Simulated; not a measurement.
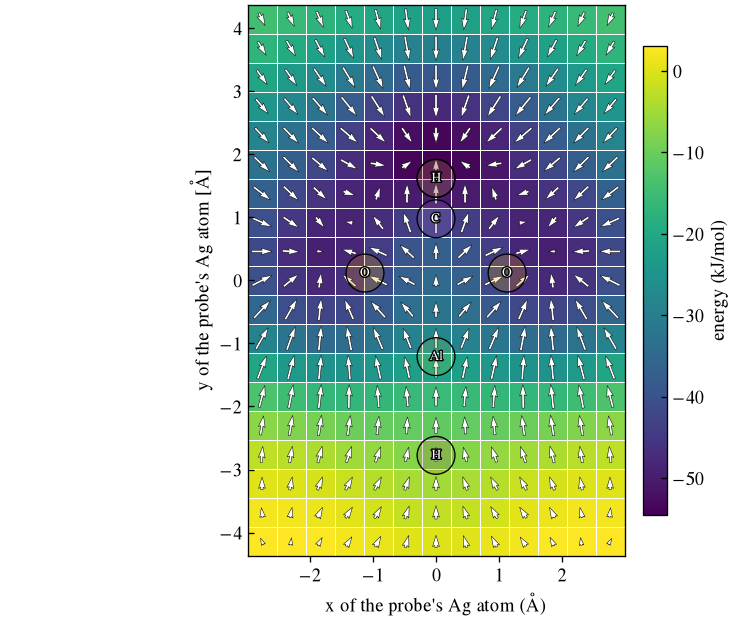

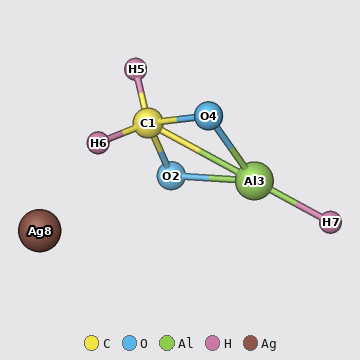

Energy landscape of CH₃AlO₂ (SMILES C1[O][AlH][O]1) with the probe Ag+. The probe is moved over a plane parallel to the molecule's main plane, 3.20 Å above it. Coordinates scanned: (1) x of the probe's Ag atom; (2) y of the probe's Ag atom. Nothing is relaxed (molecule and probe rigid). Grid: 13 × 19 points; 133 points were computed and 114 follow by symmetry. All energies are given in kJ/mol relative to molecule and probe far apart, each relaxed in its own basis (no counterpoise correction). Computed with RKS PBE0-D4/def2-SVP.

Drawn: one coloured cell a grid point, arrows along the force (downhill), their lengths compressed, labelled circles for the molecule's atoms, projected on the plane. The second picture is the structure at the lowest point.

Describe this landscape.

The lowest grid point is at x of the probe's Ag atom = 0.00 Å, y of the probe's Ag atom = 1.84 Å [nearest 1 H at 2.31 Å], −54.5 kJ/mol from molecule and probe far apart, each relaxed in its own basis (no counterpoise correction). The highest grid point, x of the probe's Ag atom = −2.30 Å, y of the probe's Ag atom = −4.14 Å, lies 57.5 kJ/mol above the lowest. Fitted over the points near the minimum, the curvatures are about 0.1 and 0.27 eV/Å² along the soft and the stiff direction.

Grid values (kJ/mol):

```
y of the probe's Ag atom ↓, x of the probe's Ag atom →  −2.76  −2.30  −1.84  −1.38  −0.92  −0.46   0.00   0.46   0.92   1.38   1.84   2.30   2.76
                                                  3.68  −17.2  −19.2  −21.7  −24.4  −27.1  −29.1  −29.9  −29.1  −27.1  −24.4  −21.7  −19.2  −17.2
                                                  2.76  −24.4  −28.1  −32.5  −37.7  −42.7  −46.4  −47.7  −46.4  −42.7  −37.7  −32.5  −28.1  −24.4
                                                  1.84  −32.9  −37.6  −42.3  −47.0  −51.0  −53.6  −54.5  −53.6  −51.0  −47.0  −42.3  −37.6  −32.9
                                                  0.92  −40.5  −45.5  −48.4  −48.7  −46.9  −44.3  −43.1  −44.3  −46.9  −48.7  −48.4  −45.5  −40.5
                                                  0.00  −40.3  −45.6  −48.0  −46.4  −41.8  −36.9  −34.7  −36.9  −41.8  −46.4  −48.0  −45.6  −40.3
                                                 −0.92  −28.6  −32.6  −34.8  −34.4  −31.9  −28.9  −27.5  −28.9  −31.9  −34.4  −34.8  −32.6  −28.6
                                                 −1.84  −13.1  −14.8  −16.1  −16.6  −16.4  −15.8  −15.5  −15.8  −16.4  −16.6  −16.1  −14.8  −13.1
                                                 −2.76   −2.6   −3.1   −3.9   −5.1   −6.3   −7.3   −7.7   −7.3   −6.3   −5.1   −3.9   −3.1   −2.6
                                                 −3.68    2.0    2.0    1.4    0.4   −0.9   −2.0   −2.4   −2.0   −0.9    0.4    1.4    2.0    2.0
```

The table holds every second grid line.

Time for the 133 points that were run: 25 min on 1 thread of Arm Neoverse N1, with other jobs on the host.
